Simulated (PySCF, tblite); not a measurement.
# C₂H₇O+, a complex of two parts: NMR shifts, interaction energy, spin-spin couplings and electronic excitations, part 2 of 3

tblite 0.8.0 and PySCF 2.14.0. Atoms count from 0, parts from 1.

## (5) Counterpoise and decomposition: wB97M-D3(BJ)/def2-TZVPD

What the job is given:

```
{"job": {"kind": "inter", "xc": "wB97M-D3(BJ)", "basis": "def2-TZVPD", "pairs": false}, "charge": 1, "multiplicity": 1, "parts": [{"atoms": "0-3", "charge": 1, "multiplicity": 1}, {"atoms": "4-9", "charge": 0, "multiplicity": 1}]}
O     -0.298397     0.149537     0.328291
H     -0.787607    -0.680901     0.198752
H     -0.826948     1.055380     0.010410
H      0.615530     0.071398     0.005210
C     -1.668848     2.261535    -0.990132
C     -1.593372     2.664974     0.290970
H     -2.534970     1.704626    -1.361020
H     -0.908321     2.546288    -1.723733
H     -0.760864     3.277777     0.649490
H     -2.385675     2.435440     1.009690
```

Method: wB97M-D3(BJ)/def2-TZVPD interaction energy, counterpoise and uncorrected, gas phase.

Standard output:

```text
part 1, own basis, geometry of the cluster
coarse grid: 12600 points
cycle   1  E = -76.7161307548  dE =  2.844e-01  |g| = 2.912e-01  |ddm| = 1.004e+00
cycle   2  E = -76.7342041005  dE = -1.807e-02  |g| = 1.262e-01  |ddm| = 2.080e-01
cycle   3  E = -76.7361842990  dE = -1.980e-03  |g| = 5.768e-02  |ddm| = 6.016e-02
cycle   4  E = -76.7366948363  dE = -5.105e-04  |g| = 7.635e-03  |ddm| = 2.495e-02
cycle   5  E = -76.7367052445  dE = -1.041e-05  |g| = 8.476e-04  |ddm| = 3.241e-03
cycle   6  E = -76.7367054603  dE = -2.158e-07  |g| = 7.398e-05  |ddm| = 8.998e-04
final grid: 27328 points
cycle   7  E = -76.7367000045  dE = -5.307e-09  |g| = 5.459e-05  |ddm| = 2.873e-04
cycle   8  E = -76.7367000049  dE = -3.163e-10  |g| = 5.153e-05  |ddm| = 6.169e-05
cycle   9  E = -76.7367000053  dE = -3.984e-10  |g| = 4.580e-06  |ddm| = 1.822e-05
converged SCF energy = -76.7367000053

part 2, own basis, geometry of the cluster
coarse grid: 20248 points
cycle   1  E = -78.6232405948  dE =  5.198e-03  |g| = 1.506e-01  |ddm| = 1.582e+00
cycle   2  E = -78.6285605204  dE = -5.320e-03  |g| = 7.826e-02  |ddm| = 2.375e-01
cycle   3  E = -78.6300652260  dE = -1.505e-03  |g| = 1.538e-02  |ddm| = 7.735e-02
cycle   4  E = -78.6301466180  dE = -8.139e-05  |g| = 1.759e-03  |ddm| = 2.531e-02
cycle   5  E = -78.6301484612  dE = -1.843e-06  |g| = 3.649e-04  |ddm| = 4.238e-03
final grid: 43904 points
cycle   6  E = -78.6301421654  dE = -1.328e-07  |g| = 1.346e-04  |ddm| = 3.011e-03
cycle   7  E = -78.6301421803  dE = -1.493e-08  |g| = 6.208e-05  |ddm| = 5.214e-04
cycle   8  E = -78.6301421822  dE = -1.933e-09  |g| = 2.893e-05  |ddm| = 1.766e-04
cycle   9  E = -78.6301421827  dE = -4.424e-10  |g| = 4.012e-06  |ddm| = 9.078e-05
converged SCF energy = -78.6301421827

part 1, own basis, relaxed alone
coarse grid: 12600 points
cycle   1  E = -76.7253362812  dE =  3.533e-01  |g| = 2.944e-01  |ddm| = 1.018e+00
cycle   2  E = -76.7440917779  dE = -1.876e-02  |g| = 1.151e-01  |ddm| = 2.025e-01
cycle   3  E = -76.7457160327  dE = -1.624e-03  |g| = 5.333e-02  |ddm| = 5.507e-02
cycle   4  E = -76.7461423594  dE = -4.263e-04  |g| = 8.055e-03  |ddm| = 2.337e-02
cycle   5  E = -76.7461531727  dE = -1.081e-05  |g| = 7.973e-04  |ddm| = 3.120e-03
cycle   6  E = -76.7461533486  dE = -1.759e-07  |g| = 6.010e-05  |ddm| = 8.220e-04
final grid: 27328 points
cycle   7  E = -76.7461529429  dE = -4.104e-09  |g| = 5.022e-05  |ddm| = 3.596e-04
cycle   8  E = -76.7461529431  dE = -1.724e-10  |g| = 4.647e-05  |ddm| = 5.910e-05
cycle   9  E = -76.7461529434  dE = -3.124e-10  |g| = 2.594e-06  |ddm| = 1.641e-05
converged SCF energy = -76.7461529434

part 2, own basis, relaxed alone
coarse grid: 20248 points
cycle   1  E = -78.6236400926  dE =  3.226e-02  |g| = 1.578e-01  |ddm| = 1.594e+00
cycle   2  E = -78.6291747203  dE = -5.535e-03  |g| = 8.449e-02  |ddm| = 2.541e-01
cycle   3  E = -78.6309202621  dE = -1.746e-03  |g| = 1.506e-02  |ddm| = 8.211e-02
cycle   4  E = -78.6309991823  dE = -7.892e-05  |g| = 1.739e-03  |ddm| = 2.531e-02
cycle   5  E = -78.6310009897  dE = -1.807e-06  |g| = 3.615e-04  |ddm| = 3.944e-03
final grid: 43904 points
cycle   6  E = -78.6309984902  dE = -1.241e-07  |g| = 1.318e-04  |ddm| = 9.867e-03
cycle   7  E = -78.6309985039  dE = -1.368e-08  |g| = 6.183e-05  |ddm| = 1.661e-03
cycle   8  E = -78.6309985057  dE = -1.789e-09  |g| = 2.707e-05  |ddm| = 2.995e-04
cycle   9  E = -78.6309985061  dE = -4.162e-10  |g| = 1.396e-06  |ddm| = 1.568e-04
converged SCF energy = -78.6309985061

cluster
final grid: 71232 points
cycle   1  E = -155.4038667501  dE = -5.234e-02  |g| = 1.156e-01  |ddm| = 1.368e+00
cycle   2  E = -155.4085918977  dE = -4.725e-03  |g| = 4.386e-02  |ddm| = 2.451e-01
cycle   3  E = -155.4092416646  dE = -6.498e-04  |g| = 1.379e-02  |ddm| = 8.951e-02
cycle   4  E = -155.4093348750  dE = -9.321e-05  |g| = 6.726e-03  |ddm| = 5.152e-02
cycle   5  E = -155.4093483059  dE = -1.343e-05  |g| = 1.225e-03  |ddm| = 1.481e-02
cycle   6  E = -155.4093487676  dE = -4.618e-07  |g| = 4.189e-04  |ddm| = 4.151e-03
cycle   7  E = -155.4093488245  dE = -5.689e-08  |g| = 7.993e-05  |ddm| = 1.364e-03
cycle   8  E = -155.4093488271  dE = -2.606e-09  |g| = 2.185e-05  |ddm| = 2.690e-04
cycle   9  E = -155.4093488272  dE = -1.371e-10  |g| = 1.228e-05  |ddm| = 7.607e-05
converged SCF energy = -155.4093488272

part 1 in the basis of the cluster
final grid: 71232 points
cycle   1  E = -76.7368262330  dE = -1.341e-04  |g| = 2.132e-03  |ddm| = 4.821e-01
cycle   2  E = -76.7368280845  dE = -1.851e-06  |g| = 3.152e-04  |ddm| = 5.868e-02
cycle   3  E = -76.7368281288  dE = -4.428e-08  |g| = 1.198e-04  |ddm| = 9.617e-03
cycle   4  E = -76.7368281309  dE = -2.114e-09  |g| = 2.539e-05  |ddm| = 2.378e-04
cycle   5  E = -76.7368281310  dE = -1.213e-10  |g| = 1.344e-06  |ddm| = 1.798e-04
converged SCF energy = -76.7368281310

part 2 in the basis of the cluster
final grid: 71232 points
cycle   1  E = -78.6302789708  dE = -1.362e-04  |g| = 2.390e-03  |ddm| = 4.284e-01
cycle   2  E = -78.6302835263  dE = -4.556e-06  |g| = 4.987e-04  |ddm| = 6.371e-02
cycle   3  E = -78.6302838002  dE = -2.740e-07  |g| = 1.327e-04  |ddm| = 1.357e-02
cycle   4  E = -78.6302838071  dE = -6.842e-09  |g| = 3.808e-05  |ddm| = 5.363e-04
cycle   5  E = -78.6302838081  dE = -1.015e-09  |g| = 5.492e-06  |ddm| = 2.847e-04
cycle   6  E = -78.6302838081  dE = -2.539e-11  |g| = 1.436e-06  |ddm| = 4.536e-05
converged SCF energy = -78.6302838081

Interaction energy (kcal/mol)
  counterpoise      -28.345
  uncorrected       -28.519
  dispersion part    -1.841
  deformation         6.478
  binding           -21.867

Decomposition of the uncorrected value (kcal/mol)
  electrostatic     -19.037
  Pauli              28.646
  orbital           -36.287
  dispersion         -1.841

Charge of each part in the cluster: 0.864 0.136
```

Wall time 33 s (1 thread of Arm Neoverse V2, shared host); peak memory 0.59 GiB.

Contacts at this geometry (a selection, picked against the atoms' radii; other short pairs can be missing):

```csv
atoms,distance (Å),kind (by distance and angle),angle (°)
H2···C4,1.78,inside the van der Waals sum,–
```

The decomposition goes in steps from the parts' own densities: electrostatics between them unchanged, then the rise on making their orbitals orthogonal (called Pauli here; it holds the exchange-correlation between the parts too, so it can be small or negative at long range), then orbital relaxation, then the dispersion term. Charges of the parts share the cluster's density out in proportion to the parts' own densities.

The SCF energies in the log hold no dispersion term; the tabulated energies do.

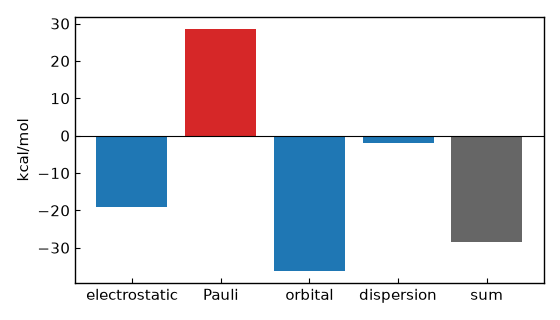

The terms of the uncorrected interaction energy.

The parts:

```csv
part,SMILES,deformation (kcal/mol),HOMO alone (eV),charge in the cluster (e)
1,[OH3+],5.93,-23.29,0.864
2,C=C,0.54,-10.27,0.136
```

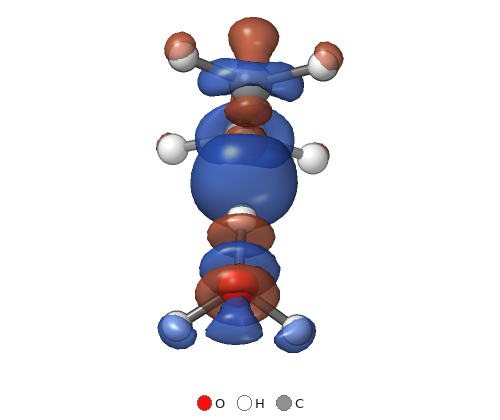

Density of the cluster less that of its parts, at ±0.03 e/Å³ (gain blue, loss red).

## (6) Counterpoise and decomposition: PBE0-D3(BJ)/def2-TZVPD

What the job is given:

```
{"job": {"kind": "inter", "xc": "PBE0", "basis": "def2-TZVPD", "disp": "d3bj"}, "charge": 1, "multiplicity": 1, "parts": [{"atoms": "0-3", "charge": 1, "multiplicity": 1}, {"atoms": "4-9", "charge": 0, "multiplicity": 1}]}
O     -0.298397     0.149537     0.328291
H     -0.787607    -0.680901     0.198752
H     -0.826948     1.055380     0.010410
H      0.615530     0.071398     0.005210
C     -1.668848     2.261535    -0.990132
C     -1.593372     2.664974     0.290970
H     -2.534970     1.704626    -1.361020
H     -0.908321     2.546288    -1.723733
H     -0.760864     3.277777     0.649490
H     -2.385675     2.435440     1.009690
```

With the program's defaults for keys left out, this is: PBE0-D3(BJ)/def2-TZVPD interaction energy, counterpoise and uncorrected, gas phase.

Standard output:

```text
part 1, own basis, geometry of the cluster
coarse grid: 2952 points
cycle   1  E = -76.6284777211  dE =  3.161e-01  |g| = 3.372e-01  |ddm| = 1.003e+00
cycle   2  E = -76.6285680223  dE = -9.030e-05  |g| = 3.513e-01  |ddm| = 2.642e-01
cycle   3  E = -76.6478956663  dE = -1.933e-02  |g| = 5.562e-02  |ddm| = 1.449e-01
cycle   4  E = -76.6483900688  dE = -4.944e-04  |g| = 5.295e-03  |ddm| = 2.221e-02
cycle   5  E = -76.6483942197  dE = -4.151e-06  |g| = 2.637e-04  |ddm| = 1.903e-03
final grid: 27328 points
cycle   6  E = -76.6455688809  dE = -3.292e-05  |g| = 2.604e-03  |ddm| = 1.131e-02
cycle   7  E = -76.6455684215  dE =  4.594e-07  |g| = 2.974e-03  |ddm| = 1.984e-03
cycle   8  E = -76.6455698068  dE = -1.385e-06  |g| = 2.821e-04  |ddm| = 1.155e-03
cycle   9  E = -76.6455698193  dE = -1.254e-08  |g| = 2.394e-05  |ddm| = 1.046e-04
cycle  10  E = -76.6455698195  dE = -1.188e-10  |g| = 3.780e-06  |ddm| = 1.271e-05
converged SCF energy = -76.6455698195

part 2, own basis, geometry of the cluster
coarse grid: 4656 points
cycle   1  E = -78.4979021093  dE = -3.329e-02  |g| = 2.603e-01  |ddm| = 1.576e+00
cycle   2  E = -78.4966204094  dE =  1.282e-03  |g| = 2.733e-01  |ddm| = 4.578e-01
cycle   3  E = -78.5165439468  dE = -1.992e-02  |g| = 4.951e-03  |ddm| = 2.150e-01
cycle   4  E = -78.5165514566  dE = -7.510e-06  |g| = 7.187e-04  |ddm| = 8.578e-03
final grid: 43904 points
cycle   5  E = -78.5114824933  dE = -1.678e-05  |g| = 4.815e-03  |ddm| = 7.938e-02
cycle   6  E = -78.5114820271  dE =  4.662e-07  |g| = 4.941e-03  |ddm| = 8.209e-03
cycle   7  E = -78.5114883817  dE = -6.355e-06  |g| = 1.343e-04  |ddm| = 3.775e-03
cycle   8  E = -78.5114883838  dE = -2.083e-09  |g| = 9.566e-05  |ddm| = 2.362e-04
cycle   9  E = -78.5114883859  dE = -2.114e-09  |g| = 3.232e-05  |ddm| = 7.151e-05
cycle  10  E = -78.5114883862  dE = -2.690e-10  |g| = 2.088e-06  |ddm| = 2.283e-05
converged SCF energy = -78.5114883862

part 1, own basis, relaxed alone
coarse grid: 2952 points
cycle   1  E = -76.6399739600  dE =  3.689e-01  |g| = 3.360e-01  |ddm| = 1.017e+00
cycle   2  E = -76.6419593051  dE = -1.985e-03  |g| = 3.294e-01  |ddm| = 2.490e-01
cycle   3  E = -76.6585428118  dE = -1.658e-02  |g| = 5.372e-02  |ddm| = 1.346e-01
cycle   4  E = -76.6589958346  dE = -4.530e-04  |g| = 5.067e-03  |ddm| = 2.174e-02
cycle   5  E = -76.6589995690  dE = -3.734e-06  |g| = 2.376e-04  |ddm| = 1.797e-03
final grid: 27328 points
cycle   6  E = -76.6553027673  dE = -2.398e-05  |g| = 9.912e-04  |ddm| = 9.031e-03
cycle   7  E = -76.6553028768  dE = -1.095e-07  |g| = 2.853e-04  |ddm| = 5.718e-04
cycle   8  E = -76.6553028836  dE = -6.782e-09  |g| = 1.878e-04  |ddm| = 1.578e-04
cycle   9  E = -76.6553028888  dE = -5.145e-09  |g| = 4.628e-05  |ddm| = 8.175e-05
cycle  10  E = -76.6553028891  dE = -3.376e-10  |g| = 2.661e-06  |ddm| = 1.742e-05
converged SCF energy = -76.6553028891

part 2, own basis, relaxed alone
coarse grid: 4656 points
cycle   1  E = -78.4972913751  dE = -1.049e-02  |g| = 2.713e-01  |ddm| = 1.582e+00
cycle   2  E = -78.4957090582  dE =  1.582e-03  |g| = 2.852e-01  |ddm| = 4.702e-01
cycle   3  E = -78.5173285520  dE = -2.162e-02  |g| = 5.063e-03  |ddm| = 2.231e-01
cycle   4  E = -78.5173363805  dE = -7.828e-06  |g| = 5.774e-04  |ddm| = 8.309e-03
final grid: 43904 points
cycle   5  E = -78.5122874599  dE = -1.727e-05  |g| = 4.881e-03  |ddm| = 1.019e-01
cycle   6  E = -78.5122869598  dE =  5.000e-07  |g| = 5.016e-03  |ddm| = 8.870e-03
cycle   7  E = -78.5122934877  dE = -6.528e-06  |g| = 1.111e-04  |ddm| = 3.855e-03
cycle   8  E = -78.5122934905  dE = -2.790e-09  |g| = 1.903e-05  |ddm| = 2.974e-04
cycle   9  E = -78.5122934906  dE = -7.232e-11  |g| = 6.997e-06  |ddm| = 5.895e-05
converged SCF energy = -78.5122934906

cluster
final grid: 71232 points
cycle   1  E = -155.1956159467  dE = -5.168e-02  |g| = 1.716e-01  |ddm| = 1.396e+00
cycle   2  E = -155.1994068781  dE = -3.791e-03  |g| = 1.327e-01  |ddm| = 4.229e-01
cycle   3  E = -155.2038816948  dE = -4.475e-03  |g| = 3.052e-02  |ddm| = 1.743e-01
cycle   4  E = -155.2040599368  dE = -1.782e-04  |g| = 5.884e-03  |ddm| = 2.593e-02
cycle   5  E = -155.2040671330  dE = -7.196e-06  |g| = 2.578e-03  |ddm| = 9.641e-03
cycle   6  E = -155.2040685702  dE = -1.437e-06  |g| = 6.902e-04  |ddm| = 2.601e-03
cycle   7  E = -155.2040686651  dE = -9.494e-08  |g| = 7.095e-05  |ddm| = 6.254e-04
cycle   8  E = -155.2040686662  dE = -1.082e-09  |g| = 3.297e-05  |ddm| = 1.333e-04
cycle   9  E = -155.2040686665  dE = -2.800e-10  |g| = 2.291e-06  |ddm| = 4.218e-05
converged SCF energy = -155.2040686665

part 1 in the basis of the cluster
final grid: 71232 points
cycle   1  E = -76.6457109588  dE = -1.487e-04  |g| = 8.852e-04  |ddm| = 5.978e-01
cycle   2  E = -76.6457112533  dE = -2.945e-07  |g| = 1.729e-04  |ddm| = 2.646e-02
cycle   3  E = -76.6457112519  dE =  1.443e-09  |g| = 2.098e-04  |ddm| = 1.607e-03
cycle   4  E = -76.6457112588  dE = -6.953e-09  |g| = 1.051e-05  |ddm| = 9.603e-05
cycle   5  E = -76.6457112588  dE = -1.843e-11  |g| = 7.233e-07  |ddm| = 1.285e-05
converged SCF energy = -76.6457112588

part 2 in the basis of the cluster
final grid: 71232 points
cycle   1  E = -78.5116188826  dE = -1.279e-04  |g| = 9.502e-04  |ddm| = 4.999e-01
cycle   2  E = -78.5116194036  dE = -5.210e-07  |g| = 3.077e-04  |ddm| = 2.167e-02
cycle   3  E = -78.5116194160  dE = -1.238e-08  |g| = 2.433e-04  |ddm| = 1.480e-03
cycle   4  E = -78.5116194316  dE = -1.557e-08  |g| = 8.032e-06  |ddm| = 3.074e-04
cycle   5  E = -78.5116194316  dE = -1.323e-11  |g| = 4.847e-06  |ddm| = 1.501e-05
converged SCF energy = -78.5116194316

Interaction energy (kcal/mol)
  counterpoise      -30.432
  uncorrected       -30.607
  dispersion part    -1.104
  deformation         6.614
  binding           -23.819

Decomposition of the uncorrected value (kcal/mol)
  electrostatic     -19.093
  Pauli              27.325
  orbital           -37.735
  dispersion         -1.104

Charge of each part in the cluster: 0.858 0.142
```

It took 14 s on 1 thread of Arm Neoverse V2, shared host; peak memory 0.57 GiB.

Counterpoise interaction energy: -30.43 kcal/mol.

(Continued in part 3 of 3.)
